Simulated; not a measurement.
# Dielectric response of BaS (110) films, part 2 of 5

Wanted: ε of rocksalt BaS (110) by finite fields on slabs, and the band edges against the vacuum where run.

Plane-wave DFT, PBE, built-in PAW (the session's first sound run).

So far, gap on the k-mesh (eV): step 2 (relaxing the film, 10 atoms, units 5) 1.71.

**3. The relaxed film, single point, 10 atoms, units 5**

The film was relaxed beforehand; a single point on the relaxed positions gives its levels and potential.

Contents of input.yaml:

```yaml
crystal:
  lattice:
    - [4.51841233, 0.0, 0.0]
    - [0.0, 6.39, 0.0]
    - [0.0, 0.0, 27.0368246636]
  atoms:
    - { symbol: Ba, position: [0.5, 0.5, 0.3364346878] }
    - { symbol: S, position: [0.5, 0.0, 0.3355847103] }
    - { symbol: Ba, position: [0.0, 0.0, 0.4130778005] }
    - { symbol: S, position: [0.0, 0.5, 0.4130404961] }
    - { symbol: Ba, position: [0.5, 0.5, 0.4999999999] }
    - { symbol: S, position: [0.5, 0.0, 0.5] }
    - { symbol: Ba, position: [0.0, 0.0, 0.5869221999] }
    - { symbol: S, position: [0.0, 0.5, 0.5869595039] }
    - { symbol: Ba, position: [0.5, 0.5, 0.6635653128] }
    - { symbol: S, position: [0.5, 0.0, 0.6644152887] }
kpoints:
  mp_grid: { grid: [6, 4, 1] }
hamiltonian:
  xc: pbe
scf:
  occupations: { method: fixed }
  convergence: { dr2_threshold: 1.0e-09 }
efield:
  axis: 3
  dipole_correction: true
  ramp_position: 0.97
  ramp_width: 0.06
output:
  eigenvalues: true
  write_potential: true
  write_density: true
  volumetric_format: npy
```

Started as:

```bash
$ dft run input.yaml --threads 4 --pin off --max-ram 8192MiB --backend cpu --events-out ev --progress --plain --runs-dir out
```

Numbers of over 12 decimals in the logs are rounded to 6 here.

The program printed:

```text
[...]
Crystal: 10 atoms, lattice volume = 780.625 Å³
Basis set: ecut = 420 eV, 15261 PW (Γ)
Bands: 50, of which v1, the nominal top of the filled ones, is band 40 counted from 1 (39 counted from 0)
Symmetry: 4 space group operations
k-points: 12 of 24
[...]
SCF iter   1: F=—  HF=-34276.903550 eV  |F-HF|=—  |Δ(HF+E_count)|=         —  Δρ=8.95e-4  dr2=2.31e-2  ethr=1.77e-3  p=0.000 e·Å  D=3.97e-9 V/Å  ΔV_dip=-0.00 eV  dr2_dipole=1.67e-10  V_vac-E_F(+/−)=3.84/3.84 eV  ⟨swp⟩=8.7  Hψ=3151  notcnv=0  defer=90
[...]
SCF iter   9: F=-34276.902486 eV  HF=-34276.902486 eV  |F-HF|=5.09e-11  |Δ(HF+E_count)|=   1.16e-9  Δρ=1.57e-7  dr2=2.39e-10  ethr=1.25e-12  p=-0.000 e·Å  D=-4.48e-8 V/Å  ΔV_dip=0.00 eV  dr2_dipole=2.09e-13  V_vac-E_F(+/−)=3.73/3.73 eV  ⟨swp⟩=25.2  Hψ=4245  notcnv=0
SCF 1 converged in 9 iterations: F = -34276.902486 eV  dr2 = 2.39e-10
[...]
SCF converged after 9 iterations
Free energy (F): -34276.902486 eV
[...]
Internal energy: -34276.902486 eV  (E = F + TS)
E sigma→0 (E₀):  -34276.902486 eV
Fermi energy:    0.533306 eV
Dipole field:    D = 0.000000 V/Å  (p = 0.000001 e·Å, saw-weighted, corrected)
Work function:   Φ+ = 3.7322 eV   Φ− = 3.7322 eV
[...]
--- Band table (eV; the first three rows and the last of 12) ---
  k-point 0: bands = [... 36 lower, 0.1711, 0.2778, 0.3241, 0.5333, 2.2412, 2.5993, 2.8286, 3.1944, ... 6 higher]
  k-point 1: bands = [... 36 lower, -0.1735, 0.2207, 0.2663, 0.4711, 2.3239, 2.7680, 2.9384, 3.2445, ... 6 higher]
  k-point 2: bands = [... 36 lower, -0.2207, 0.1652, 0.2122, 0.4141, 2.4251, 2.9400, 3.0594, 3.3124, ... 6 higher]
  k-point 11: bands = [... 36 lower, -0.2446, -0.0727, 0.0888, 0.1303, 3.5439, 3.5569, 4.0732, 4.1191, ... 6 higher]
```

Elapsed: 19 s, on 4 threads of Arm Neoverse V1, shared host; peak memory 1.4 GiB; 73 s of CPU time.

Numbers from this step:

* dipole along the normal: 1.15e-6 e·Å

Running mean over 2.259 Å of the planar mean; the ramp of the sawtooth is left out. The electron's electrostatic potential energy less the highest filled level by z:

```csv
z (Å),electron's electrostatic potential energy less the highest filled level (eV)
4,3.73
5,3.73
6,3.70
7,3.31
8,0.321
9,-2.46
10,-3.29
11,-2.84
12,-2.36
13,-2.49
14,-2.50
15,-2.35
16,-2.82
17,-3.30
18,-2.51
19,0.172
20,3.27
21,3.69
22,3.73
23,3.73
```

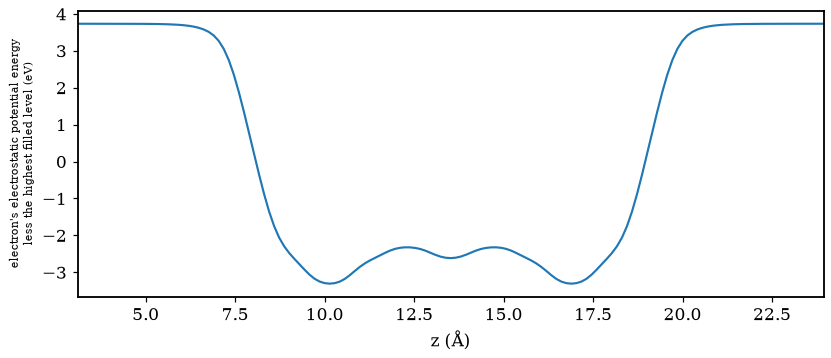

Electron's electrostatic potential energy less the highest filled level against z.

The gap is 1.71 eV, with the valence edge 3.73 eV and the conduction edge 2.02 eV under the upper vacuum level.

**4. Atoms held, 10 atoms, units 5, field 0.1 V/Å**

A sawtooth potential applies the field, turning back in the middle of the vacuum. With the dipole correction the typed value is the field outside the slab. The induced dipole is small, so the SCF threshold is tight.

input.yaml: that of step 3 with these lines changed.

```diff
@@ -22,3 +22,3 @@
   occupations: { method: fixed }
-  convergence: { dr2_threshold: 1.0e-09 }
+  convergence: { dr2_threshold: 1.0e-10 }
 efield:
@@ -28,4 +28,4 @@
   ramp_width: 0.06
+  amplitude: 0.1
 output:
-  eigenvalues: true
   write_potential: true
```

The program printed:

```text
[...]
Crystal: 10 atoms, lattice volume = 780.625 Å³
Basis set: ecut = 420 eV, 15261 PW (Γ)
Bands: 50, of which v1, the nominal top of the filled ones, is band 40 counted from 1 (39 counted from 0)
Symmetry: 4 space group operations
k-points: 12 of 24
[...]
SCF iter   1: F=—  HF=-34281.612210 eV  |F-HF|=—  |Δ(HF+E_count)|=         —  Δρ=2.44e-2  dr2=1.55e1  ethr=3.10e-3  p=0.194 e·Å  D=4.49e-2 V/Å  ΔV_dip=-1.21 eV  dr2_dipole=3.39e-3  V_vac-E_F(+/−)=9.47/8.21 eV  ⟨swp⟩=7.6  Hψ=2939  notcnv=0  defer=96
[...]
SCF iter  13: F=-34276.910320 eV  HF=-34276.910320 eV  |F-HF|=7.28e-12  |Δ(HF+E_count)|=  7.57e-10  Δρ=5.14e-8  dr2=1.71e-11  ethr=1.00e-12  p=0.157 e·Å  D=3.63e-2 V/Å  ΔV_dip=-0.98 eV  dr2_dipole=1.10e-13  V_vac-E_F(+/−)=4.42/2.93 eV  ⟨swp⟩=25.2  Hψ=4015  notcnv=0
SCF 1 converged in 13 iterations: F = -34276.910320 eV  dr2 = 1.71e-11
[...]
SCF converged after 13 iterations
[...]
Free energy (F): -34276.910320 eV
[...]
Internal energy: -34276.910320 eV  (E = F + TS)
E sigma→0 (E₀):  -34276.910320 eV
Fermi energy:    0.558239 eV
Dipole field:    D = 0.036322 V/Å  (p = 0.156695 e·Å, saw-weighted, corrected)
Work function:   not extracted (applied field tilts the vacuum); planar V_es + V_field profile in the machine report
[...]
--- Band table (eV; the first three rows and the last of 12) ---
  k-point 0: bands = [... 36 lower, 0.2468, 0.2903, 0.2984, 0.5582, 2.2367, 2.5063, 2.9048, 3.1922, ... 6 higher]
  k-point 1: bands = [... 36 lower, -0.1861, 0.2342, 0.2402, 0.4965, 2.3193, 2.6610, 3.0306, 3.2438, ... 6 higher]
  k-point 2: bands = [... 36 lower, -0.2336, 0.1791, 0.1859, 0.4397, 2.4199, 2.8269, 3.1584, 3.3163, ... 6 higher]
  k-point 11: bands = [... 36 lower, -0.2749, -0.0427, 0.0160, 0.2013, 3.4223, 3.6749, 4.0622, 4.1098, ... 6 higher]
```

The job ended after 21 s (4 threads; peak memory 1.4 GiB; 82 s of CPU time).

Numbers from this step:

```
gap on the k-mesh       : 1.678 eV
dipole along the normal : 0.1567 e·Å
```

The dipole is 0.157 e·Å, and the gap on the mesh 1.678 eV.

**5. Single point, 10 atoms, units 5, field -0.1 V/Å**

input.yaml: that of step 4 with these lines changed.

```diff
@@ -28,3 +28,3 @@
   ramp_width: 0.06
-  amplitude: 0.1
+  amplitude: -0.1
 output:
```

The program printed:

```text
[...]
Crystal: 10 atoms, lattice volume = 780.625 Å³
Basis set: ecut = 420 eV, 15261 PW (Γ)
Bands: 50, of which v1, the nominal top of the filled ones, is band 40 counted from 1 (39 counted from 0)
Symmetry: 4 space group operations
k-points: 12 of 24
[...]
k-point 0: bands = [... 36 lower, 0.2468, 0.2903, 0.2984, 0.5582, 2.2367, 2.5063, 2.9048, 3.1922, ... 6 higher]
  k-point 1: bands = [... 36 lower, -0.1861, 0.2342, 0.2402, 0.4965, 2.3193, 2.6610, 3.0306, 3.2438, ... 6 higher]
  k-point 2: bands = [... 36 lower, -0.2336, 0.1791, 0.1859, 0.4397, 2.4199, 2.8269, 3.1584, 3.3163, ... 6 higher]
  k-point 11: bands = [... 36 lower, -0.2749, -0.0427, 0.0160, 0.2013, 3.4223, 3.6749, 4.0622, 4.1098, ... 6 higher]
[key lines of the parts left out:]
SCF converged after 13 iterations
Free energy (F): -34276.910320 eV
Fermi energy:    0.558240 eV
Dipole field:    D = -0.036323 V/Å  (p = -0.156696 e·Å, saw-weighted, corrected)
```

Elapsed: 21 s, on 4 threads; peak memory 1.4 GiB.

The dipole is -0.157 e·Å, and the gap on the mesh 1.678 eV.

**6. Response with the atoms held, 10 atoms, units 5**

This step: plane-wave DFT, PBE, built-in PAW; response to a field along the normal, atoms held.

The two fields give this film's response with the atoms held: the electronic part.

This step gave:

```
equivalent conductor thickness p/(ε₀AE) : 9.820 Å
distance between the outer atoms        : 8.891 Å
thickness                               : 11.30 Å
inner field over outer field            : 0.2186
local ε in the middle                   : 4.574
```

Local field over the applied field, running mean. From the potentials at -0.1 and 0.1 V/Å; running mean over 2.259 Å, taken twice. Local field over applied field against z:

```csv
z (Å),local field over applied field
5,0.981
6,0.917
7,0.739
8,0.465
9,0.236
10,0.156
11,0.181
12,0.214
13,0.219
14,0.219
15,0.215
16,0.183
17,0.156
18,0.231
19,0.455
20,0.731
21,0.913
22,0.980
```

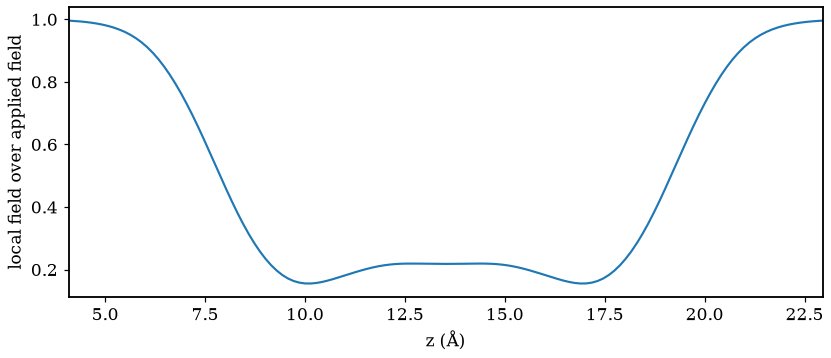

Local field over applied field, plotted against z.

The induced electron density oscillates, so the rows of the table below give means over windows of 2 Å about each position, cut where the curve ends. Its maxima inside the range that stand out by 2 % of the span (Å: e/Å³ per V/Å): 8.0: 0.00295, 10.4: -1.4e-4, 12.7: 8.7e-4, 15.2: 6.9e-4, 17.0: 4.7e-4. Its minima: 10.0: -4.7e-4, 11.8: -6.9e-4, 14.4: -8.7e-4, 16.6: 1.4e-4, 19.0: -0.00295.

Electrons, planar mean, per unit field. Induced electron density against z; means over each step:

```csv
z (Å),induced electron density (e/Å³ per V/Å)
6,4.4e-4
8,0.00193
10,-1.0e-4
12,-6.8e-5
14,-1.9e-4
16,3.7e-4
18,-7.7e-4
20,-0.00152
22,-1.1e-4
```

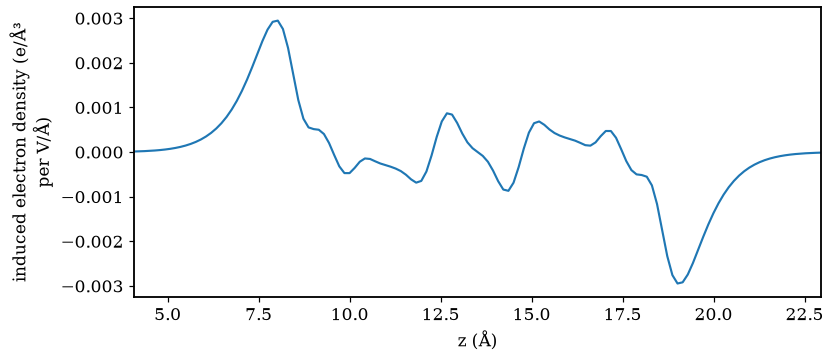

Induced electron density against z.

By hand: between -0.1 and 0.1 V/Å the dipole changes by 0.3134 e·Å, a slope of 1.567 e·Å²/V. A perfect conductor of thickness t has p = ε₀AEt, so t = 180.95 × 1.567 / 28.873 = 9.82 Å (e/ε₀ = 180.95 V·Å, A in Å²).

The induced dipole is that of a conductor 9.82 Å thick.

**7. Field on, atoms free, 10 atoms, field 0.05 V/Å**

This step: plane-wave DFT, PBE, built-in PAW.

Now the atoms may follow the field. A weak field makes forces of meV/Å to tens of meV/Å, so the force tolerance is set well below the usual one.

input.yaml: that of step 5 with these lines changed.

```diff
@@ -28,3 +28,6 @@
   ramp_width: 0.06
-  amplitude: -0.1
+  amplitude: 0.05
+relax:
+  f_tol: 0.0006
+  max_steps: 70
 output:
```

The program printed:

```text
[...]
Crystal: 10 atoms, lattice volume = 780.625 Å³
Basis set: ecut = 420 eV, 15261 PW (Γ), exchange–correlation on 64×90×384 points (8 copies of the dense FFT grid, shifted against one another)
Bands: 50, of which v1, the nominal top of the filled ones, is band 40 counted from 1 (39 counted from 0)
Symmetry: 4 space group operations
k-points: 12 of 24
[...]
SCF iter   1: F=—  HF=-34281.604661 eV  |F-HF|=—  |Δ(HF+E_count)|=         —  Δρ=2.45e-2  dr2=1.55e1  ethr=3.10e-3  p=0.097 e·Å  D=2.25e-2 V/Å  ΔV_dip=-0.61 eV  dr2_dipole=8.47e-4  V_vac-E_F(+/−)=9.17/8.54 eV  ⟨swp⟩=7.8  Hψ=3078  notcnv=0  defer=93
[...]
SCF iter  13: F=-34276.904267 eV  HF=-34276.904267 eV  |F-HF|=8.00e-11  |Δ(HF+E_count)|=  7.20e-10  Δρ=5.74e-8  dr2=2.06e-11  ethr=1.00e-12  p=0.078 e·Å  D=1.82e-2 V/Å  ΔV_dip=-0.49 eV  dr2_dipole=3.95e-14  V_vac-E_F(+/−)=4.08/3.34 eV  ⟨swp⟩=7.8  Hψ=3261  notcnv=0
SCF 1 converged in 13 iterations: F = -34276.904267 eV  dr2 = 2.06e-11
[...]
relax step   1: F+E_penalty+E_count = -34276.90426664 eV  Δ(F+E_penalty+E_count) = +0.000e0 eV  max|allowed force component| = 2.830e-2 eV/Å  Δτ_max = 0.0000 Å  (13 SCF iters, accepted)
[...]
SCF iter   9: F=-34276.904234 eV  HF=-34276.904234 eV  |F-HF|=6.55e-11  |Δ(HF+E_count)|=  7.79e-10  Δρ=7.49e-8  dr2=4.02e-11  ethr=1.00e-12  p=0.113 e·Å  D=2.62e-2 V/Å  ΔV_dip=-0.71 eV  dr2_dipole=4.31e-14  V_vac-E_F(+/−)=3.98/3.45 eV  ⟨swp⟩=7.1  Hψ=3209  notcnv=0
SCF 2 converged in 9 iterations: F = -34276.904234 eV  dr2 = 4.02e-11
relax step   2: F+E_penalty+E_count = -34276.90423409 eV  Δ(F+E_penalty+E_count) = +3.255e-5 eV  max|allowed force component| = 3.242e-2 eV/Å  Δτ_max = 0.0139 Å  (9 SCF iters, rejected (line search))
SCF iter   1: F=—  HF=-34276.904688 eV  |F-HF|=—  |Δ(HF+E_count)|=         —  Δρ=1.48e-4  dr2=6.24e-4  ethr=1.12e-5  p=0.113 e·Å  D=2.62e-2 V/Å  ΔV_dip=-0.71 eV  dr2_dipole=4.18e-4  V_vac-E_F(+/−)=3.98/3.45 eV  ⟨swp⟩=5.4  Hψ=1163  notcnv=0  defer=96
[...]
SCF iter   9: F=-34276.904705 eV  HF=-34276.904705 eV  |F-HF|=0.00e0  |Δ(HF+E_count)|=  2.04e-10  Δρ=4.23e-8  dr2=1.26e-11  ethr=1.00e-12  p=0.096 e·Å  D=2.22e-2 V/Å  ΔV_dip=-0.60 eV  dr2_dipole=5.67e-15  V_vac-E_F(+/−)=4.03/3.40 eV  ⟨swp⟩=6.7  Hψ=3038  notcnv=0
SCF 3 converged in 9 iterations: F = -34276.904705 eV  dr2 = 1.26e-11
relax step   3: F+E_penalty+E_count = -34276.90470548 eV  Δ(F+E_penalty+E_count) = -4.388e-4 eV  max|allowed force component| = 1.587e-3 eV/Å  Δτ_max = 0.0066 Å  (9 SCF iters, accepted)
[...]
relax step   4: F+E_penalty+E_count = -34276.90470621 eV  Δ(F+E_penalty+E_count) = -7.275e-7 eV  max|allowed force component| = 6.715e-4 eV/Å  Δτ_max = 0.0002 Å  (5 SCF iters, accepted)
SCF iter   1: F=—  HF=-34276.904707 eV  |F-HF|=—  |Δ(HF+E_count)|=         —  Δρ=4.23e-6  dr2=5.14e-7  ethr=3.40e-9  p=0.096 e·Å  D=2.22e-2 V/Å  ΔV_dip=-0.60 eV  dr2_dipole=1.86e-10  V_vac-E_F(+/−)=4.03/3.40 eV  ⟨swp⟩=2.1  Hψ=976  notcnv=0  defer=78
[...]
SCF iter   5: F=-34276.904706 eV  HF=-34276.904706 eV  |F-HF|=6.55e-11  |Δ(HF+E_count)|=  2.76e-10  Δρ=7.70e-8  dr2=3.71e-11  ethr=1.00e-12  p=0.096 e·Å  D=2.22e-2 V/Å  ΔV_dip=-0.60 eV  dr2_dipole=1.20e-12  V_vac-E_F(+/−)=4.03/3.40 eV  ⟨swp⟩=5.8  Hψ=3474  notcnv=0
SCF 5 converged in 5 iterations: F = -34276.904706 eV  dr2 = 3.71e-11
relax step   5: F+E_penalty+E_count = -34276.90470646 eV  Δ(F+E_penalty+E_count) = -2.506e-7 eV  max|allowed force component| = 1.301e-4 eV/Å  Δτ_max = 0.0002 Å  (5 SCF iters, accepted)
NSCF: frozen V_eff on 12 k-points
[...]
SCF converged after 5 iterations
[...]
Free energy (F): -34276.904706 eV
[...]
Internal energy: -34276.904706 eV  (E = F + TS)
E sigma→0 (E₀):  -34276.904706 eV
Fermi energy:    0.533273 eV
Dipole field:    D = 0.022238 V/Å  (p = 0.095935 e·Å, saw-weighted, corrected)
Work function:   not extracted (applied field tilts the vacuum); planar V_es + V_field profile in the machine report
[...]
--- Forces (eV/Å), atoms counted from 1 ---
  atom   1  Ba     0.00000000     0.00000000     0.00002746
  atom   2  S      0.00000000     0.00000000     0.00002467
  atom   3  Ba     0.00000000     0.00000000    -0.00010665
  atom   4  S      0.00000000     0.00000000     0.00008090
  atom   5  Ba     0.00000000     0.00000000    -0.00013029
  atom   6  S      0.00000000     0.00000000     0.00007100
  atom   7  Ba     0.00000000     0.00000000    -0.00010262
  atom   8  S      0.00000000     0.00000000     0.00006834
  atom   9  Ba     0.00000000     0.00000000     0.00004737
  atom  10  S      0.00000000     0.00000000     0.00001766
  max |Σ_I F_I| component: 2.15e-6 eV/Å
--- Band table (eV; the first three rows and the last of 12) ---
  k-point 0: bands = [... 36 lower, 0.1767, 0.2775, 0.3236, 0.5333, 2.2409, 2.5910, 2.8332, 3.1940, ... 6 higher]
  k-point 1: bands = [... 36 lower, -0.1739, 0.2206, 0.2659, 0.4711, 2.3236, 2.7578, 2.9454, 3.2443, ... 6 higher]
  k-point 2: bands = [... 36 lower, -0.2212, 0.1652, 0.2118, 0.4141, 2.4249, 2.9283, 3.0686, 3.3125, ... 6 higher]
  k-point 11: bands = [... 36 lower, -0.2457, -0.0721, 0.0832, 0.1354, 3.5227, 3.5775, 4.0728, 4.1186, ... 6 higher]
--- Relaxed structure (5 steps of the walk, 4 accepted, 0 SCFs on fresh bases) ---
  F+E_penalty+E_count = -34276.90470646 eV   max|allowed force component| = 1.301e-4 eV/Å
  atoms:
    - { symbol: Ba, position: [0.5, 0.5, 0.336644] }
    - { symbol: S, position: [0.5, 0.0, 0.335333] }
    - { symbol: Ba, position: [0.0, 0.0, 0.413046] }
    - { symbol: S, position: [0.0, 0.5, 0.413116] }
    - { symbol: Ba, position: [0.5, 0.5, 0.500209] }
    - { symbol: S, position: [0.5, 0.0, 0.499776] }
    - { symbol: Ba, position: [0.0, 0.0, 0.586892] }
    - { symbol: S, position: [0.0, 0.5, 0.587036] }
    - { symbol: Ba, position: [0.5, 0.5, 0.663779] }
    - { symbol: S, position: [0.5, 0.0, 0.664169] }
```

It took 55 s on 4 threads; peak memory 1.3 GiB; 3.6 min of CPU time.

Step by step:

```csv
step,energy less that of the first step (eV),largest force component (eV/Å)
1,0.0000,0.0283
2,0.0000,0.0324
3,-0.0004,0.0016
4,-0.0004,0.0007
5,-0.0004,0.0001
```

Relaxation step 2 was tried and not accepted.

The run keeps the 4 symmetry operations that it works with, so distortions that break them were not tested.

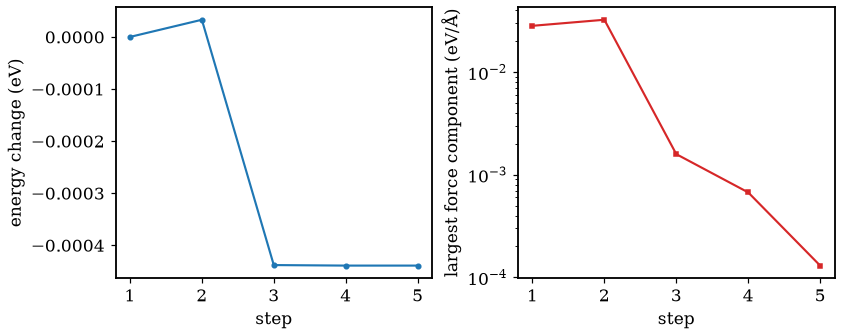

Energy and largest force along the relaxation.

Final coordinates:

```cif
data_structure
_symmetry_space_group_name_H-M 'P 1'
_symmetry_Int_Tables_number 1
_cell_length_a 4.5184
_cell_length_b 6.3900
_cell_length_c 27.0368
_cell_angle_alpha 90.000
_cell_angle_beta 90.000
_cell_angle_gamma 90.000
_cell_volume 780.62
loop_
_atom_site_label
_atom_site_type_symbol
_atom_site_fract_x
_atom_site_fract_y
_atom_site_fract_z
_atom_site_occupancy
Ba1 Ba 0.50000 0.50000 0.33664 1
S2 S 0.50000 0.00000 0.33533 1
Ba3 Ba 0.00000 0.00000 0.41305 1
S4 S 0.00000 0.50000 0.41312 1
Ba5 Ba 0.50000 0.50000 0.50021 1
S6 S 0.50000 0.00000 0.49978 1
Ba7 Ba 0.00000 0.00000 0.58689 1
S8 S 0.00000 0.50000 0.58704 1
Ba9 Ba 0.50000 0.50000 0.66378 1
S10 S 0.50000 0.00000 0.66417 1
```

This step gave:

```yaml
gap_on_the_k_mesh: 1.708 eV
dipole_along_the_normal: 0.09594 e·Å
```

The relaxation took 5 steps and lowered the energy by 4.4e-4 eV; the largest force on the free atoms ends at 1.3e-4 eV/Å.

The dipole is 0.0959 e·Å, and the gap on the mesh 1.708 eV.

**8. Field on, atoms free, 10 atoms, field -0.05 V/Å**

The opposite sign, again from the field-free geometry; the difference of the two cancels what relaxes without a field.

input.yaml: that of step 7 with these lines changed.

```diff
@@ -28,3 +28,3 @@
   ramp_width: 0.06
-  amplitude: 0.05
+  amplitude: -0.05
 relax:
```

The program printed:

```text
[...]
Crystal: 10 atoms, lattice volume = 780.625 Å³
Basis set: ecut = 420 eV, 15261 PW (Γ), exchange–correlation on 64×90×384 points (8 copies of the dense FFT grid, shifted against one another)
Bands: 50, of which v1, the nominal top of the filled ones, is band 40 counted from 1 (39 counted from 0)
Symmetry: 4 space group operations
k-points: 12 of 24
[...]
- { symbol: S, position: [0.5, 0.0, 0.335831] }
    - { symbol: Ba, position: [0.0, 0.0, 0.413108] }
    - { symbol: S, position: [0.0, 0.5, 0.412964] }
    - { symbol: Ba, position: [0.5, 0.5, 0.499791] }
    - { symbol: S, position: [0.5, 0.0, 0.500224] }
    - { symbol: Ba, position: [0.0, 0.0, 0.586954] }
    - { symbol: S, position: [0.0, 0.5, 0.586884] }
    - { symbol: Ba, position: [0.5, 0.5, 0.663356] }
    - { symbol: S, position: [0.5, 0.0, 0.664667] }
[key lines of the parts left out:]
SCF converged after 5 iterations
Free energy (F): -34276.904706 eV
Fermi energy:    0.533273 eV
Dipole field:    D = -0.022238 V/Å  (p = -0.095935 e·Å, saw-weighted, corrected)
```

Elapsed: 55 s, on 4 threads; peak memory 1.3 GiB; 3.6 min of CPU time.

The steps of the relaxation:

```csv
step,energy less that of the first step (eV),largest force component (eV/Å)
1,0.0000,0.0283
2,0.0000,0.0324
3,-0.0004,0.0016
4,-0.0004,0.0007
5,-0.0004,0.0001
```

Relaxation step 2 was tried and not accepted.

The run keeps the 4 symmetry operations that it works with, so distortions that break them were not tested.

The relaxation took 5 steps and lowered the energy by 4.4e-4 eV; the largest force on the free atoms ends at 1.3e-4 eV/Å.

The dipole is -0.0959 e·Å, and the gap on the mesh 1.708 eV.

[end of part 2 of 5]

[Logs are printed without paths, hosts, clocks, repeated set-up lines and the standing remarks that a program may print on its own settings, such as how far it seeks lower states.]

[Hosts, paths, dates, database ids (printed as entryN), source tags and the programs' standing remarks are cut or masked in the printed files.]

[Maps of the electrostatic potential energy from the program leave out the sawtooth potential of an applied field or a dipole correction, so their vacuum need not be flat; planar profiles and work functions include it.]
